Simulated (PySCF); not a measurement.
# TiO (triplet): what the fields show

```xyz
2

Ti    0.0000    0.0000   -0.4002
O     0.0000    0.0000    1.1998
```

Level of theory: PySCF 2.14.0, PBE0/def2-TZVPP, non-relativistic Hamiltonian with scalar-relativistic core potentials where named, at a bond length of 1.600 Å.

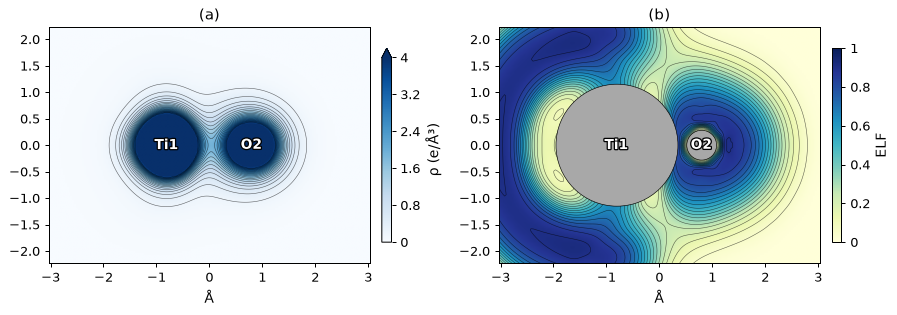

Figure 1. (a) total electron density; (b) electron localisation function on a plane that holds the molecular axis. Grey discs cover the atomic cores in the ELF map.

Q: Interpret the plot.

A: Atoms in the plane: Ti and O. Ti–O (1.60 Å): ρ is about 1.9 e/Å³ halfway; the ELF peaks at about 0.80 in the valence shell of O, 0.5 Å from its nucleus, and drops to about 0.40 between the two atoms.

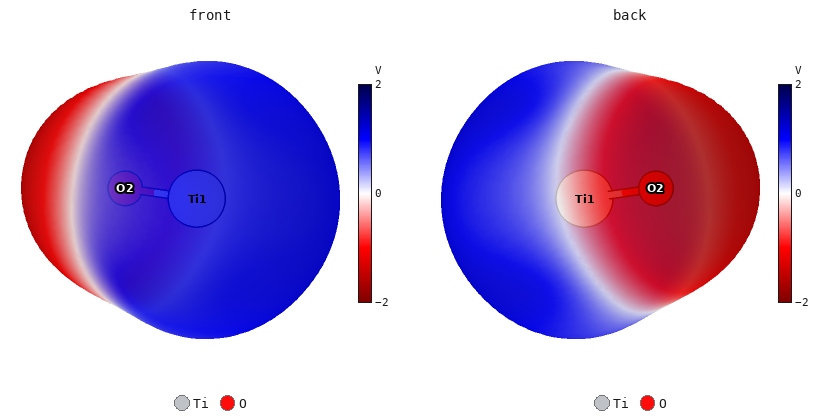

Figure 2. The electrostatic potential painted on the density surface at 0.001 e/bohr³, seen from the front and from behind; the colour scale runs from red (negative) to blue (positive).

Q: Describe the electrostatic potential map.

A: The most negative region (about −1.7 V) lies over O2, the most positive (about +1.3 V) over Ti1. O2 is a likely acceptor of a hydrogen bond.
